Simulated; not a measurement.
## Single-point calculation of Hf$_{8}$O$_{19}$ (part 3 of 3)

The same run, continued: Hf$_{8}$O$_{19}$ (slab, 27 atoms in the cell); DFT PBE+D3(BJ), scalar-relativistic, plane waves, PAW, no spin polarisation; cutoff 420 eV, 3×3×1 k-mesh, Gaussian smearing of 0.05 eV. The structure derives from an entry of the Crystallography Open Database. It belongs to a series of runs on one base structure; here: the whole at its places in the relaxed adsorbed structure.

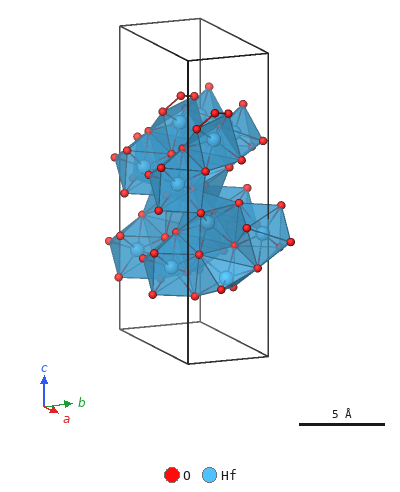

Fig. 1: The structure as given in the input (polyhedral view of the 2 × 1 repeat of the cell, with the vacuum cut short, seen slightly off an axis; polyhedra are completed across the faces of the cell). An atom can appear more than once, as a periodic image.

**What the program printed, continued**
```
  k-point 1: bands = ["-60.5783", "-60.5328", "-60.5027", "-60.4042", "-60.2714", "-60.1979", "-59.7964", "-59.2560", "-29.5478", "-29.4960", "-29.4664", "-29.4180", "-29.3786", "-29.3411", "-29.3237", "-29.2905", "-29.2481", "-29.2301", "-29.1957", "-29.1440", "-29.0911", "-29.0705", "-29.0373", "-28.9677", "-28.9573", "-28.9118", "-28.6382", "-28.4812", "-28.4394", "-28.1024", "-28.0219", "-27.9898", "-22.8462", "-17.8124", "-17.5303", "-17.0856", "-16.8567", "-16.7359", "-16.5440", "-16.5034",
      "-16.3743", "-16.3282", "-16.1861", "-16.0564", "-15.8042", "-15.7327", "-15.5558", "-14.9626", "-14.5410", "-14.3535", "-13.1061", "-10.4592", "-10.4580", "-10.4508", "-10.4440", "-10.4383", "-10.4301", "-10.4244", "-10.4061", "-10.3999", "-10.3943", "-10.3879", "-10.3851", "-10.3771", "-10.3702", "-10.3654", "-10.3612", "-10.3572", "-10.3494", "-10.3403", "-10.3344", "-10.3293", "-10.2798", "-10.2647", "-10.2621", "-10.2592", "-10.2492", "-10.2244", "-10.2079", "-10.1495",
      "-10.1451", "-10.1432", "-10.1371", "-10.1328", "-10.1180", "-10.1146", "-10.0711", "-10.0678", "-10.0610", "-10.0523", "-10.0450", "-10.0364", "-10.0326", "-9.7355", "-9.7268", "-9.7105", "-9.6889", "-9.6784", "-9.6202", "-9.6156", "-9.1336", "-9.1300", "-9.1282", "-9.1164", "-9.1085", "-9.0922", "-9.0834", "-6.7877", "-5.5767", "-4.9578", "-4.8490", "-4.7230", "-4.5275", "-4.3635", "-4.2131", "-4.1488", "-3.9654", "-3.9219", "-3.8079", "-3.6907",
      "-3.6200", "-3.4969", "-3.3713", "-3.2485", "-3.0273", "-2.9361", "-2.8506", "-2.6852", "-2.5943", "-2.4812", "-2.4367", "-2.2884", "-2.2197", "-2.0930", "-1.9719", "-1.9255", "-1.8181", "-1.6895", "-1.6564", "-1.5549", "-1.4131", "-1.3599", "-1.2553", "-1.2402", "-1.2086", "-1.1056", "-1.0621", "-1.0397", "-0.8468", "-0.7910", "-0.6950", "-0.6725", "-0.5276", "-0.4082", "-0.3527", "-0.0975", "0.1808", "0.4113", "0.5506", "0.8679",
      "0.8812", "1.2337", "3.8686", "4.8864", "4.9970", "5.0286", "5.2772", "5.3336", "5.4239", "5.5231", "5.7088", "5.8086", "5.9099", "6.0043", "6.0683", "6.1815", "6.2819", "6.3930", "6.5583", "6.5903", "6.7700", "6.8274", "7.0147", "7.0784", "7.1402", "7.3581", "7.4252", "7.6655", "7.7113", "7.8903", "7.9958", "8.0483", "8.1337", "8.3176"]
  k-point 2: bands = ["-60.5783", "-60.5326", "-60.5029", "-60.4042", "-60.2716", "-60.1978", "-59.7965", "-59.2560", "-29.5495", "-29.5195", "-29.4668", "-29.4227", "-29.3706", "-29.3393", "-29.3122", "-29.2988", "-29.2465", "-29.2225", "-29.1962", "-29.1474", "-29.0919", "-29.0670", "-29.0386", "-28.9660", "-28.9492", "-28.9166", "-28.6378", "-28.4820", "-28.4420", "-28.1013", "-28.0196", "-27.9883", "-22.8498", "-17.7899", "-17.5505", "-17.0814", "-16.7354", "-16.6563", "-16.6023", "-16.5571",
      "-16.4249", "-16.2762", "-16.1458", "-16.0711", "-15.8358", "-15.7270", "-15.5853", "-14.9168", "-14.6139", "-14.2928", "-13.1718", "-10.4612", "-10.4580", "-10.4503", "-10.4422", "-10.4373", "-10.4322", "-10.4253", "-10.4057", "-10.3979", "-10.3922", "-10.3878", "-10.3859", "-10.3767", "-10.3716", "-10.3667", "-10.3611", "-10.3580", "-10.3479", "-10.3432", "-10.3373", "-10.3259", "-10.2798", "-10.2694", "-10.2627", "-10.2593", "-10.2472", "-10.2216", "-10.2061", "-10.1498",
      "-10.1464", "-10.1418", "-10.1375", "-10.1337", "-10.1194", "-10.1132", "-10.0717", "-10.0670", "-10.0597", "-10.0540", "-10.0450", "-10.0379", "-10.0297", "-9.7359", "-9.7275", "-9.7094", "-9.6896", "-9.6774", "-9.6217", "-9.6142", "-9.1335", "-9.1297", "-9.1271", "-9.1191", "-9.1089", "-9.0916", "-9.0826", "-6.6916", "-5.7392", "-5.1056", "-4.9727", "-4.8006", "-4.6220", "-4.4482", "-4.2916", "-4.2527", "-4.1497", "-4.0540", "-3.8629", "-3.7587",
      "-3.5908", "-3.4427", "-3.3540", "-3.1542", "-3.0427", "-2.9526", "-2.7929", "-2.7213", "-2.5655", "-2.3908", "-2.3131", "-2.2275", "-2.1458", "-2.0619", "-1.9532", "-1.8342", "-1.7942", "-1.6996", "-1.5798", "-1.4850", "-1.4079", "-1.3311", "-1.2902", "-1.2729", "-1.1641", "-1.0855", "-1.0303", "-0.9501", "-0.8452", "-0.6816", "-0.6377", "-0.5978", "-0.4621", "-0.4091", "-0.1712", "-0.0607", "0.2352", "0.4905", "0.6892", "0.9901",
      "1.0067", "1.4255", "3.6396", "4.3605", "4.6781", "4.8159", "5.0476", "5.2432", "5.3480", "5.5465", "5.6603", "5.7273", "5.8471", "5.9893", "6.0991", "6.2227", "6.2923", "6.3645", "6.5115", "6.6876", "6.8091", "6.9573", "7.1660", "7.2270", "7.2604", "7.4188", "7.5578", "7.6796", "7.7883", "7.8779", "7.9865", "8.1425", "8.2545", "8.3617"]
  k-point 4: bands = ["-60.5781", "-60.5328", "-60.5029", "-60.4043", "-60.2714", "-60.1979", "-59.7964", "-59.2560", "-29.5890", "-29.5427", "-29.4873", "-29.4438", "-29.3659", "-29.3412", "-29.2810", "-29.2648", "-29.2461", "-29.2177", "-29.1797", "-29.1448", "-29.1343", "-29.0630", "-29.0275", "-28.9720", "-28.9387", "-28.8822", "-28.6420", "-28.4922", "-28.4439", "-28.0895", "-28.0154", "-27.9836", "-22.8437", "-17.8184", "-17.4206", "-17.1085", "-16.9463", "-16.7362", "-16.6282", "-16.4528",
      "-16.3606", "-16.2811", "-16.1882", "-16.0693", "-15.8229", "-15.7224", "-15.5800", "-14.8212", "-14.6346", "-14.3516", "-13.1141", "-10.4601", "-10.4575", "-10.4499", "-10.4434", "-10.4369", "-10.4291", "-10.4253", "-10.4061", "-10.3995", "-10.3950", "-10.3895", "-10.3828", "-10.3782", "-10.3771", "-10.3663", "-10.3620", "-10.3585", "-10.3483", "-10.3407", "-10.3351", "-10.3266", "-10.2772", "-10.2690", "-10.2629", "-10.2589", "-10.2518", "-10.2284", "-10.2093", "-10.1488",
      "-10.1462", "-10.1422", "-10.1349", "-10.1341", "-10.1179", "-10.1139", "-10.0715", "-10.0674", "-10.0610", "-10.0541", "-10.0473", "-10.0416", "-10.0339", "-9.7350", "-9.7272", "-9.7109", "-9.6891", "-9.6781", "-9.6210", "-9.6161", "-9.1338", "-9.1303", "-9.1285", "-9.1201", "-9.1114", "-9.0922", "-9.0822", "-6.7722", "-5.5680", "-4.9159", "-4.7976", "-4.5544", "-4.3773", "-4.2698", "-4.2161", "-4.1054", "-3.9916", "-3.9056", "-3.7931", "-3.7298",
      "-3.5285", "-3.4751", "-3.4279", "-3.2115", "-3.0124", "-2.8967", "-2.7521", "-2.6058", "-2.5431", "-2.4619", "-2.3384", "-2.2843", "-2.1332", "-2.0519", "-1.9456", "-1.8671", "-1.8295", "-1.7689", "-1.7117", "-1.6137", "-1.5065", "-1.4496", "-1.4139", "-1.2773", "-1.2450", "-1.1474", "-1.1095", "-1.0387", "-0.9683", "-0.9141", "-0.8491", "-0.6996", "-0.6158", "-0.4687", "-0.2664", "-0.0470", "0.1284", "0.3173", "0.5156", "0.8705",
      "0.9093", "1.0023", "3.7930", "4.5319", "4.7018", "4.8155", "4.9987", "5.2687", "5.3959", "5.4848", "5.6332", "5.7231", "5.8372", "6.0203", "6.0798", "6.1682", "6.2649", "6.4121", "6.5772", "6.6772", "6.7215", "6.9064", "7.0120", "7.1082", "7.2382", "7.3296", "7.5497", "7.6737", "7.7843", "7.9424", "8.1175", "8.1485", "8.3377", "8.5840"]
```

**Results in brief**

| quantity | value |
| --- | --- |
| outcome | converged |
| electrons treated | 322 |
| free energy | −136585.6363 eV |
| work function, top face | 6.69 eV |
| work function, bottom face | 8.20 eV |
| Fermi energy | 1.027 eV |
| gap on the k-point mesh | none (metallic) |
| work function (upper face) | 6.69 eV |
| largest force (length of the vector) | 2.741 eV/Å |
| hardware | 4 threads of Intel Xeon (Granite Rapids), 32 GiB of memory available, shared host |
| wall time | 29 s (CPU time 1.8 min) |
| peak memory | 2.8 GiB |

Spin–orbit coupling is left out, which matters for Hf.
